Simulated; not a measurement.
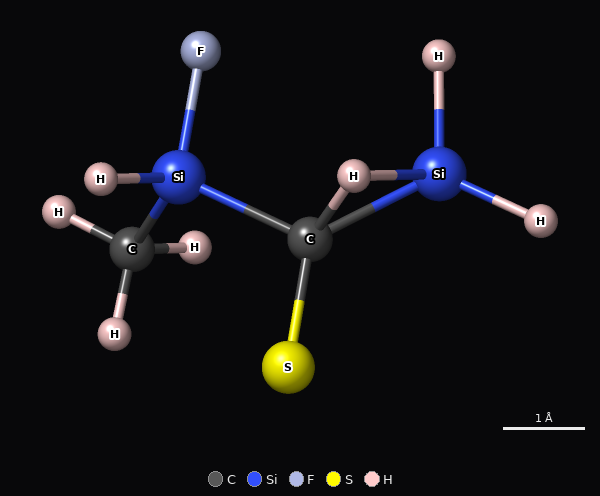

**Figure 1.** The input geometry (ball-and-stick view, seen at an oblique angle). Bond lengths as drawn: C–H 1.09 to 1.32 Å, C–S 1.70 Å, C–Si 1.83 to 1.89 Å, F–Si 1.63 Å and H–Si 1.48 to 1.67 Å.

# C₂H₇FSSi₂: molecular dynamics (part 1 of 4)

The run: molecular dynamics of C₂H₇FSSi₂. Method and program: RKS PBE0-D4/6-31G*.

It belongs to a series of runs on one base structure; here: dynamics from the highest image of the converged band.

Output:
```
Engine: dft, x86_64-unknown-linux-gnu
Functional definition: PBE0
  parameter a = 0.25
  parameter kappa = 0.804
  parameter beta = 0.06672455060314922
  exchange = (1 - a)*pbe_x(kappa = kappa, mu = beta*pi^2/3) + a*exact_x
  correlation = pbe_c(beta = beta)
1229 factors; integrals over basis functions are off by at most 6.0e-4 eV
mean field evaluation 1: about -31470.8977 eV, gradient 5.4e1 eV
mean field evaluation 2: about -31453.7480 eV, gradient 8.5e1 eV
mean field evaluation 4: about -31477.7658 eV, gradient 5.2e0 eV
mean field evaluation 8: about -31477.8792 eV, gradient 3.2e-1 eV
mean field evaluation 16: about -31477.8795 eV, gradient 4.4e-5 eV
mean field -31477.87951099 eV, -1156.7907355558 hartree, gradient 4.4e-5 eV, S^2 0.000000; 0 other end points of the search recorded, 0 dependent functions left out
the calculation of the forces begins
reference -31477.87954209 eV, -1156.7907366987 hartree; 36, 36 occupied and 80, 80 virtual orbitals, 1229 factors
md step     0: t =     0.00 fs  T =   100.0 K  F+E_penalty+E_count = -31478.20240716 eV  E_kin = 0.142186 eV  conserved = -31478.06022116 eV  (30 SCF iters)
these checks for a lower state are left out or cut short: starts, cluster_reference, orbital_swaps, neighbouring_geometries, increment
1229 factors; integrals over basis functions are off by at most 6.0e-4 eV
mean field -31477.87630441 eV, -1156.7906177162 hartree, gradient 2.3e-5 eV, S^2 0.000000; 0 other end points of the search recorded, 0 dependent functions left out
the calculation of the forces begins
reference -31477.87633551 eV, -1156.7906188591 hartree; 36, 36 occupied and 80, 80 virtual orbitals, 1229 factors
md step     1: t =     0.50 fs  T =    97.8 K  F+E_penalty+E_count = -31478.19929056 eV  E_kin = 0.139112 eV  conserved = -31478.06017874 eV  (27 SCF iters)
[... from here on the SCF iterations and repeated set-up lines of each step are left out, up to the last step ...]
md step     2: t =     1.00 fs  T =    92.0 K  F+E_penalty+E_count = -31478.19079311 eV  E_kin = 0.130742 eV  conserved = -31478.06005135 eV  (28 SCF iters)
md step     3: t =     1.50 fs  T =    83.7 K  F+E_penalty+E_count = -31478.17894176 eV  E_kin = 0.119066 eV  conserved = -31478.05987591 eV  (27 SCF iters)
md step     4: t =     2.00 fs  T =    75.1 K  F+E_penalty+E_count = -31478.16650126 eV  E_kin = 0.106794 eV  conserved = -31478.05970759 eV  (28 SCF iters)
md step     5: t =     2.50 fs  T =    67.9 K  F+E_penalty+E_count = -31478.15611944 eV  E_kin = 0.096521 eV  conserved = -31478.05959866 eV  (28 SCF iters)
md step     6: t =     3.00 fs  T =    63.2 K  F+E_penalty+E_count = -31478.14950922 eV  E_kin = 0.089929 eV  conserved = -31478.05958005 eV  (27 SCF iters)
md step     7: t =     3.50 fs  T =    61.4 K  F+E_penalty+E_count = -31478.14697069 eV  E_kin = 0.087321 eV  conserved = -31478.05964930 eV  (28 SCF iters)
md step     8: t =     4.00 fs  T =    61.7 K  F+E_penalty+E_count = -31478.14743077 eV  E_kin = 0.087658 eV  conserved = -31478.05977299 eV  (28 SCF iters)
md step     9: t =     4.50 fs  T =    62.6 K  F+E_penalty+E_count = -31478.14895511 eV  E_kin = 0.089052 eV  conserved = -31478.05990310 eV  (27 SCF iters)
md step    10: t =     5.00 fs  T =    62.9 K  F+E_penalty+E_count = -31478.14949750 eV  E_kin = 0.089502 eV  conserved = -31478.05999544 eV  (27 SCF iters)
md step    11: t =     5.50 fs  T =    61.6 K  F+E_penalty+E_count = -31478.14759746 eV  E_kin = 0.087575 eV  conserved = -31478.06002201 eV  (27 SCF iters)
md step    12: t =     6.00 fs  T =    58.3 K  F+E_penalty+E_count = -31478.14281012 eV  E_kin = 0.082829 eV  conserved = -31478.05998066 eV  (28 SCF iters)
md step    13: t =     6.50 fs  T =    53.4 K  F+E_penalty+E_count = -31478.13575711 eV  E_kin = 0.075867 eV  conserved = -31478.05989021 eV  (27 SCF iters)
md step    14: t =     7.00 fs  T =    47.9 K  F+E_penalty+E_count = -31478.12783207 eV  E_kin = 0.068048 eV  conserved = -31478.05978442 eV  (26 SCF iters)
md step    15: t =     7.50 fs  T =    42.9 K  F+E_penalty+E_count = -31478.12067269 eV  E_kin = 0.060972 eV  conserved = -31478.05970031 eV  (27 SCF iters)
md step    16: t =     8.00 fs  T =    39.3 K  F+E_penalty+E_count = -31478.11558255 eV  E_kin = 0.055917 eV  conserved = -31478.05966540 eV  (27 SCF iters)
md step    17: t =     8.50 fs  T =    37.6 K  F+E_penalty+E_count = -31478.11310089 eV  E_kin = 0.053412 eV  conserved = -31478.05968842 eV  (26 SCF iters)
md step    18: t =     9.00 fs  T =    37.4 K  F+E_penalty+E_count = -31478.11286715 eV  E_kin = 0.053111 eV  conserved = -31478.05975648 eV  (27 SCF iters)
md step    19: t =     9.50 fs  T =    38.0 K  F+E_penalty+E_count = -31478.11382227 eV  E_kin = 0.053981 eV  conserved = -31478.05984098 eV  (28 SCF iters)
md step    20: t =    10.00 fs  T =    38.5 K  F+E_penalty+E_count = -31478.11466099 eV  E_kin = 0.054754 eV  conserved = -31478.05990660 eV  (27 SCF iters)
md step    21: t =    10.50 fs  T =    38.3 K  F+E_penalty+E_count = -31478.11437416 eV  E_kin = 0.054448 eV  conserved = -31478.05992577 eV  (31 SCF iters)
md step    22: t =    11.00 fs  T =    37.1 K  F+E_penalty+E_count = -31478.11268169 eV  E_kin = 0.052794 eV  conserved = -31478.05988752 eV  (28 SCF iters)
md step    23: t =    11.50 fs  T =    35.4 K  F+E_penalty+E_count = -31478.11020194 eV  E_kin = 0.050399 eV  conserved = -31478.05980272 eV  (28 SCF iters)
md step    24: t =    12.00 fs  T =    34.2 K  F+E_penalty+E_count = -31478.10827342 eV  E_kin = 0.048570 eV  conserved = -31478.05970302 eV  (28 SCF iters)
md step    25: t =    12.50 fs  T =    34.3 K  F+E_penalty+E_count = -31478.10845735 eV  E_kin = 0.048827 eV  conserved = -31478.05963056 eV  (27 SCF iters)
md step    26: t =    13.00 fs  T =    36.8 K  F+E_penalty+E_count = -31478.11188365 eV  E_kin = 0.052263 eV  conserved = -31478.05962066 eV  (27 SCF iters)
md step    27: t =    13.50 fs  T =    41.5 K  F+E_penalty+E_count = -31478.11870317 eV  E_kin = 0.059017 eV  conserved = -31478.05968616 eV  (27 SCF iters)
md step    28: t =    14.00 fs  T =    47.9 K  F+E_penalty+E_count = -31478.12789500 eV  E_kin = 0.068086 eV  conserved = -31478.05980918 eV  (29 SCF iters)
md step    29: t =    14.50 fs  T =    54.6 K  F+E_penalty+E_count = -31478.13754110 eV  E_kin = 0.077592 eV  conserved = -31478.05994883 eV  (29 SCF iters)
md step    30: t =    15.00 fs  T =    60.1 K  F+E_penalty+E_count = -31478.14546364 eV  E_kin = 0.085407 eV  conserved = -31478.06005685 eV  (29 SCF iters)
md step    31: t =    15.50 fs  T =    63.2 K  F+E_penalty+E_count = -31478.14997234 eV  E_kin = 0.089876 eV  conserved = -31478.06009672 eV  (28 SCF iters)
md step    32: t =    16.00 fs  T =    63.6 K  F+E_penalty+E_count = -31478.15043702 eV  E_kin = 0.090382 eV  conserved = -31478.06005537 eV  (28 SCF iters)
md step    33: t =    16.50 fs  T =    61.6 K  F+E_penalty+E_count = -31478.14749693 eV  E_kin = 0.087550 eV  conserved = -31478.05994659 eV  (28 SCF iters)
md step    34: t =    17.00 fs  T =    58.4 K  F+E_penalty+E_count = -31478.14285238 eV  E_kin = 0.083048 eV  conserved = -31478.05980473 eV  (29 SCF iters)
md step    35: t =    17.50 fs  T =    55.6 K  F+E_penalty+E_count = -31478.13872006 eV  E_kin = 0.079044 eV  conserved = -31478.05967568 eV  (29 SCF iters)
md step    36: t =    18.00 fs  T =    54.5 K  F+E_penalty+E_count = -31478.13711547 eV  E_kin = 0.077514 eV  conserved = -31478.05960158 eV  (27 SCF iters)
md step    37: t =    18.50 fs  T =    56.0 K  F+E_penalty+E_count = -31478.13918924 eV  E_kin = 0.079580 eV  conserved = -31478.05960883 eV  (29 SCF iters)
md step    38: t =    19.00 fs  T =    59.9 K  F+E_penalty+E_count = -31478.14482399 eV  E_kin = 0.085127 eV  conserved = -31478.05969707 eV  (29 SCF iters)
md step    39: t =    19.50 fs  T =    65.3 K  F+E_penalty+E_count = -31478.15263454 eV  E_kin = 0.092794 eV  conserved = -31478.05984027 eV  (28 SCF iters)
md step    40: t =    20.00 fs  T =    70.6 K  F+E_penalty+E_count = -31478.16037077 eV  E_kin = 0.100375 eV  conserved = -31478.05999545 eV  (29 SCF iters)
md step    41: t =    20.50 fs  T =    74.2 K  F+E_penalty+E_count = -31478.16559355 eV  E_kin = 0.105478 eV  conserved = -31478.06011564 eV  (29 SCF iters)
md step    42: t =    21.00 fs  T =    74.7 K  F+E_penalty+E_count = -31478.16641413 eV  E_kin = 0.106250 eV  conserved = -31478.06016379 eV  (29 SCF iters)
md step    43: t =    21.50 fs  T =    71.7 K  F+E_penalty+E_count = -31478.16207541 eV  E_kin = 0.101952 eV  conserved = -31478.06012380 eV  (30 SCF iters)
md step    44: t =    22.00 fs  T =    65.5 K  F+E_penalty+E_count = -31478.15320246 eV  E_kin = 0.093196 eV  conserved = -31478.06000634 eV  (27 SCF iters)
md step    45: t =    22.50 fs  T =    57.5 K  F+E_penalty+E_count = -31478.14163450 eV  E_kin = 0.081788 eV  conserved = -31478.05984646 eV  (28 SCF iters)
md step    46: t =    23.00 fs  T =    49.4 K  F+E_penalty+E_count = -31478.12987043 eV  E_kin = 0.070176 eV  conserved = -31478.05969418 eV  (28 SCF iters)
md step    47: t =    23.50 fs  T =    42.7 K  F+E_penalty+E_count = -31478.12028938 eV  E_kin = 0.060693 eV  conserved = -31478.05959680 eV  (29 SCF iters)
md step    48: t =    24.00 fs  T =    38.6 K  F+E_penalty+E_count = -31478.11441668 eV  E_kin = 0.054836 eV  conserved = -31478.05958090 eV  (29 SCF iters)
md step    49: t =    24.50 fs  T =    37.2 K  F+E_penalty+E_count = -31478.11251043 eV  E_kin = 0.052868 eV  conserved = -31478.05964255 eV  (28 SCF iters)
md step    50: t =    25.00 fs  T =    37.9 K  F+E_penalty+E_count = -31478.11361850 eV  E_kin = 0.053868 eV  conserved = -31478.05975085 eV  (27 SCF iters)
md step    51: t =    25.50 fs  T =    39.5 K  F+E_penalty+E_count = -31478.11605414 eV  E_kin = 0.056192 eV  conserved = -31478.05986217 eV  (28 SCF iters)
md step    52: t =    26.00 fs  T =    40.9 K  F+E_penalty+E_count = -31478.11807216 eV  E_kin = 0.058134 eV  conserved = -31478.05993780 eV  (28 SCF iters)
md step    53: t =    26.50 fs  T =    41.2 K  F+E_penalty+E_count = -31478.11847755 eV  E_kin = 0.058521 eV  conserved = -31478.05995638 eV  (28 SCF iters)
md step    54: t =    27.00 fs  T =    40.1 K  F+E_penalty+E_count = -31478.11696547 eV  E_kin = 0.057046 eV  conserved = -31478.05991908 eV  (28 SCF iters)
md step    55: t =    27.50 fs  T =    38.2 K  F+E_penalty+E_count = -31478.11411022 eV  E_kin = 0.054264 eV  conserved = -31478.05984660 eV  (27 SCF iters)
md step    56: t =    28.00 fs  T =    36.1 K  F+E_penalty+E_count = -31478.11104337 eV  E_kin = 0.051272 eV  conserved = -31478.05977110 eV  (27 SCF iters)
md step    57: t =    28.50 fs  T =    34.6 K  F+E_penalty+E_count = -31478.10895328 eV  E_kin = 0.049230 eV  conserved = -31478.05972362 eV  (27 SCF iters)
md step    58: t =    29.00 fs  T =    34.4 K  F+E_penalty+E_count = -31478.10859772 eV  E_kin = 0.048875 eV  conserved = -31478.05972281 eV  (27 SCF iters)
md step    59: t =    29.50 fs  T =    35.3 K  F+E_penalty+E_count = -31478.11001146 eV  E_kin = 0.050244 eV  conserved = -31478.05976750 eV  (27 SCF iters)
md step    60: t =    30.00 fs  T =    37.1 K  F+E_penalty+E_count = -31478.11251897 eV  E_kin = 0.052681 eV  conserved = -31478.05983836 eV  (28 SCF iters)
md step    61: t =    30.50 fs  T =    38.8 K  F+E_penalty+E_count = -31478.11503403 eV  E_kin = 0.055128 eV  conserved = -31478.05990583 eV  (28 SCF iters)
md step    62: t =    31.00 fs  T =    39.8 K  F+E_penalty+E_count = -31478.11652063 eV  E_kin = 0.056579 eV  conserved = -31478.05994180 eV  (27 SCF iters)
md step    63: t =    31.50 fs  T =    39.7 K  F+E_penalty+E_count = -31478.11643621 eV  E_kin = 0.056508 eV  conserved = -31478.05992850 eV  (27 SCF iters)
md step    64: t =    32.00 fs  T =    38.8 K  F+E_penalty+E_count = -31478.11500508 eV  E_kin = 0.055139 eV  conserved = -31478.05986606 eV  (27 SCF iters)
md step    65: t =    32.50 fs  T =    37.6 K  F+E_penalty+E_count = -31478.11322063 eV  E_kin = 0.053448 eV  conserved = -31478.05977236 eV  (30 SCF iters)
md step    66: t =    33.00 fs  T =    37.2 K  F+E_penalty+E_count = -31478.11256022 eV  E_kin = 0.052880 eV  conserved = -31478.05967980 eV  (28 SCF iters)
md step    67: t =    33.50 fs  T =    38.6 K  F+E_penalty+E_count = -31478.11447262 eV  E_kin = 0.054847 eV  conserved = -31478.05962605 eV  (27 SCF iters)
md step    68: t =    34.00 fs  T =    42.3 K  F+E_penalty+E_count = -31478.11978991 eV  E_kin = 0.060150 eV  conserved = -31478.05963971 eV  (26 SCF iters)
md step    69: t =    34.50 fs  T =    48.2 K  F+E_penalty+E_count = -31478.12828308 eV  E_kin = 0.068556 eV  conserved = -31478.05972727 eV  (26 SCF iters)
md step    70: t =    35.00 fs  T =    55.3 K  F+E_penalty+E_count = -31478.13856341 eV  E_kin = 0.078695 eV  conserved = -31478.05986799 eV  (28 SCF iters)
md step    71: t =    35.50 fs  T =    62.2 K  F+E_penalty+E_count = -31478.14841062 eV  E_kin = 0.088391 eV  conserved = -31478.06001951 eV  (27 SCF iters)
md step    72: t =    36.00 fs  T =    67.0 K  F+E_penalty+E_count = -31478.15543226 eV  E_kin = 0.095298 eV  conserved = -31478.06013378 eV  (28 SCF iters)
md step    73: t =    36.50 fs  T =    68.7 K  F+E_penalty+E_count = -31478.15781488 eV  E_kin = 0.097641 eV  conserved = -31478.06017401 eV  (27 SCF iters)
md step    74: t =    37.00 fs  T =    66.7 K  F+E_penalty+E_count = -31478.15490208 eV  E_kin = 0.094775 eV  conserved = -31478.06012698 eV  (28 SCF iters)
md step    75: t =    37.50 fs  T =    61.5 K  F+E_penalty+E_count = -31478.14740881 eV  E_kin = 0.087403 eV  conserved = -31478.06000603 eV  (28 SCF iters)
md step    76: t =    38.00 fs  T =    54.4 K  F+E_penalty+E_count = -31478.13721577 eV  E_kin = 0.077369 eV  conserved = -31478.05984643 eV  (27 SCF iters)
md step    77: t =    38.50 fs  T =    47.2 K  F+E_penalty+E_count = -31478.12681720 eV  E_kin = 0.067123 eV  conserved = -31478.05969430 eV  (27 SCF iters)
md step    78: t =    39.00 fs  T =    41.5 K  F+E_penalty+E_count = -31478.11859841 eV  E_kin = 0.059007 eV  conserved = -31478.05959176 eV  (28 SCF iters)
md step    79: t =    39.50 fs  T =    38.4 K  F+E_penalty+E_count = -31478.11417227 eV  E_kin = 0.054608 eV  conserved = -31478.05956409 eV  (27 SCF iters)
md step    80: t =    40.00 fs  T =    38.2 K  F+E_penalty+E_count = -31478.11397957 eV  E_kin = 0.054367 eV  conserved = -31478.05961275 eV  (28 SCF iters)
md step    81: t =    40.50 fs  T =    40.5 K  F+E_penalty+E_count = -31478.11726232 eV  E_kin = 0.057545 eV  conserved = -31478.05971694 eV  (27 SCF iters)
md step    82: t =    41.00 fs  T =    44.0 K  F+E_penalty+E_count = -31478.12238683 eV  E_kin = 0.062545 eV  conserved = -31478.05984216 eV  (27 SCF iters)
md step    83: t =    41.50 fs  T =    47.4 K  F+E_penalty+E_count = -31478.12738572 eV  E_kin = 0.067434 eV  conserved = -31478.05995130 eV  (28 SCF iters)
md step    84: t =    42.00 fs  T =    49.6 K  F+E_penalty+E_count = -31478.13054639 eV  E_kin = 0.070532 eV  conserved = -31478.06001438 eV  (29 SCF iters)
md step    85: t =    42.50 fs  T =    49.8 K  F+E_penalty+E_count = -31478.13088861 eV  E_kin = 0.070873 eV  conserved = -31478.06001542 eV  (28 SCF iters)
md step    86: t =    43.00 fs  T =    48.1 K  F+E_penalty+E_count = -31478.12841534 eV  E_kin = 0.068458 eV  conserved = -31478.05995697 eV  (28 SCF iters)
md step    87: t =    43.50 fs  T =    45.2 K  F+E_penalty+E_count = -31478.12406728 eV  E_kin = 0.064207 eV  conserved = -31478.05986025 eV  (30 SCF iters)
md step    88: t =    44.00 fs  T =    41.9 K  F+E_penalty+E_count = -31478.11938167 eV  E_kin = 0.059622 eV  conserved = -31478.05975986 eV  (28 SCF iters)
md step    89: t =    44.50 fs  T =    39.6 K  F+E_penalty+E_count = -31478.11594840 eV  E_kin = 0.056257 eV  conserved = -31478.05969147 eV  (28 SCF iters)
md step    90: t =    45.00 fs  T =    38.8 K  F+E_penalty+E_count = -31478.11485338 eV  E_kin = 0.055176 eV  conserved = -31478.05967771 eV  (28 SCF iters)
md step    91: t =    45.50 fs  T =    39.8 K  F+E_penalty+E_count = -31478.11632840 eV  E_kin = 0.056610 eV  conserved = -31478.05971873 eV  (28 SCF iters)
md step    92: t =    46.00 fs  T =    42.2 K  F+E_penalty+E_count = -31478.11975101 eV  E_kin = 0.059959 eV  conserved = -31478.05979217 eV  (28 SCF iters)
md step    93: t =    46.50 fs  T =    45.1 K  F+E_penalty+E_count = -31478.12398595 eV  E_kin = 0.064121 eV  conserved = -31478.05986466 eV  (27 SCF iters)
md step    94: t =    47.00 fs  T =    47.8 K  F+E_penalty+E_count = -31478.12790601 eV  E_kin = 0.068001 eV  conserved = -31478.05990537 eV  (28 SCF iters)
md step    95: t =    47.50 fs  T =    49.9 K  F+E_penalty+E_count = -31478.13087459 eV  E_kin = 0.070977 eV  conserved = -31478.05989778 eV  (28 SCF iters)
md step    96: t =    48.00 fs  T =    51.5 K  F+E_penalty+E_count = -31478.13300587 eV  E_kin = 0.073161 eV  conserved = -31478.05984514 eV  (29 SCF iters)
md step    97: t =    48.50 fs  T =    53.0 K  F+E_penalty+E_count = -31478.13511649 eV  E_kin = 0.075348 eV  conserved = -31478.05976833 eV  (28 SCF iters)
md step    98: t =    49.00 fs  T =    55.4 K  F+E_penalty+E_count = -31478.13839907 eV  E_kin = 0.078701 eV  conserved = -31478.05969781 eV  (28 SCF iters)
md step    99: t =    49.50 fs  T =    59.3 K  F+E_penalty+E_count = -31478.14394646 eV  E_kin = 0.084285 eV  conserved = -31478.05966164 eV  (28 SCF iters)
md step   100: t =    50.00 fs  T =    65.2 K  F+E_penalty+E_count = -31478.15231490 eV  E_kin = 0.092641 eV  conserved = -31478.05967439 eV  (28 SCF iters)
md step   101: t =    50.50 fs  T =    72.8 K  F+E_penalty+E_count = -31478.16329802 eV  E_kin = 0.103567 eV  conserved = -31478.05973086 eV  (28 SCF iters)
md step   102: t =    51.00 fs  T =    81.7 K  F+E_penalty+E_count = -31478.17599908 eV  E_kin = 0.116189 eV  conserved = -31478.05981039 eV  (28 SCF iters)
md step   103: t =    51.50 fs  T =    90.9 K  F+E_penalty+E_count = -31478.18915737 eV  E_kin = 0.129273 eV  conserved = -31478.05988432 eV  (27 SCF iters)
md step   104: t =    52.00 fs  T =    99.6 K  F+E_penalty+E_count = -31478.20160332 eV  E_kin = 0.141678 eV  conserved = -31478.05992548 eV  (27 SCF iters)
md step   105: t =    52.50 fs  T =   107.4 K  F+E_penalty+E_count = -31478.21268980 eV  E_kin = 0.152774 eV  conserved = -31478.05991614 eV  (27 SCF iters)
md step   106: t =    53.00 fs  T =   114.4 K  F+E_penalty+E_count = -31478.22257520 eV  E_kin = 0.162723 eV  conserved = -31478.05985258 eV  (28 SCF iters)
md step   107: t =    53.50 fs  T =   121.3 K  F+E_penalty+E_count = -31478.23227996 eV  E_kin = 0.172533 eV  conserved = -31478.05974735 eV  (27 SCF iters)
md step   108: t =    54.00 fs  T =   129.3 K  F+E_penalty+E_count = -31478.24348206 eV  E_kin = 0.183854 eV  conserved = -31478.05962853 eV  (27 SCF iters)
md step   109: t =    54.50 fs  T =   139.6 K  F+E_penalty+E_count = -31478.25807400 eV  E_kin = 0.198542 eV  conserved = -31478.05953173 eV  (29 SCF iters)
md step   110: t =    55.00 fs  T =   153.4 K  F+E_penalty+E_count = -31478.27759506 eV  E_kin = 0.218104 eV  conserved = -31478.05949057 eV  (27 SCF iters)
md step   111: t =    55.50 fs  T =   171.0 K  F+E_penalty+E_count = -31478.30272081 eV  E_kin = 0.243201 eV  conserved = -31478.05952018 eV  (27 SCF iters)
md step   112: t =    56.00 fs  T =   192.3 K  F+E_penalty+E_count = -31478.33303082 eV  E_kin = 0.273420 eV  conserved = -31478.05961057 eV  (28 SCF iters)
md step   113: t =    56.50 fs  T =   216.2 K  F+E_penalty+E_count = -31478.36717398 eV  E_kin = 0.307446 eV  conserved = -31478.05972775 eV  (28 SCF iters)
md step   114: t =    57.00 fs  T =   241.6 K  F+E_penalty+E_count = -31478.40339955 eV  E_kin = 0.343573 eV  conserved = -31478.05982679 eV  (33 SCF iters)
md step   115: t =    57.50 fs  T =   267.5 K  F+E_penalty+E_count = -31478.44025985 eV  E_kin = 0.380391 eV  conserved = -31478.05986849 eV  (33 SCF iters)
md step   116: t =    58.00 fs  T =   293.6 K  F+E_penalty+E_count = -31478.47722379 eV  E_kin = 0.417390 eV  conserved = -31478.05983364 eV  (33 SCF iters)
```

The PBE0-D4/6-31G* dynamics run behind this (13 atoms in its input) needed 5.7 min of wall time on 2 threads of AMD EPYC 9R45 (Zen 5), with a peak memory of 0.32 GiB. Command: `dft run input.yaml --threads 2 --pin off --max-ram 3072MiB --backend cpu --events-out ev --progress --plain --runs-dir out`. The host was shared, and the program was a development build.
